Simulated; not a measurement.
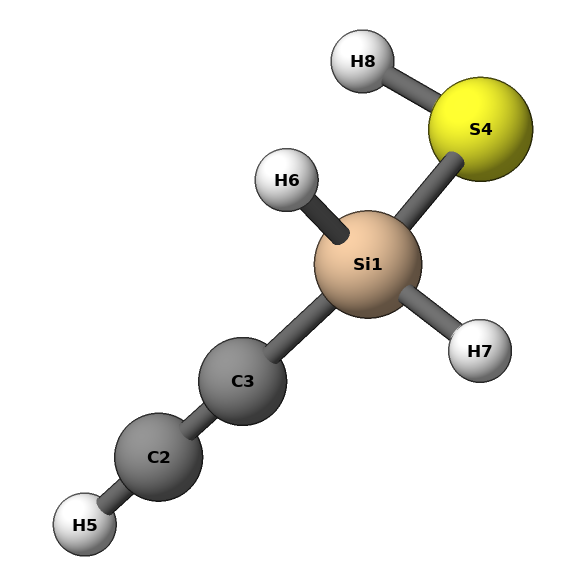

The questions are on Mulliken charges. The computed structure is the end point of a PBE0-D4/def2-TZVP optimisation. No frequency run is at hand to confirm it as a minimum. Properties computed with RKS PBE0-D4/def2-TZVP.

Q: Which atom carries the highest charge (most positive or least negative)?

A: Si1 (0.30 e).

Q: And the lowest?

A: S4 (−0.30 e).

Give the Mulliken charges atom by atom.

```csv
atom,value (e)
Si1,0.30
C2,−0.18
C3,−0.15
S4,−0.30
H5,0.18
H6,−0.01
H7,0.00
H8,0.17
```

Mulliken values depend strongly on the basis set and can even reverse the polarity of a bond.

The PBE0-D4/def2-TZVP run behind this (8 atoms in its input) needed 26 s of wall time on 2 threads of Arm Neoverse V1. The host was shared, and the program was a development build.
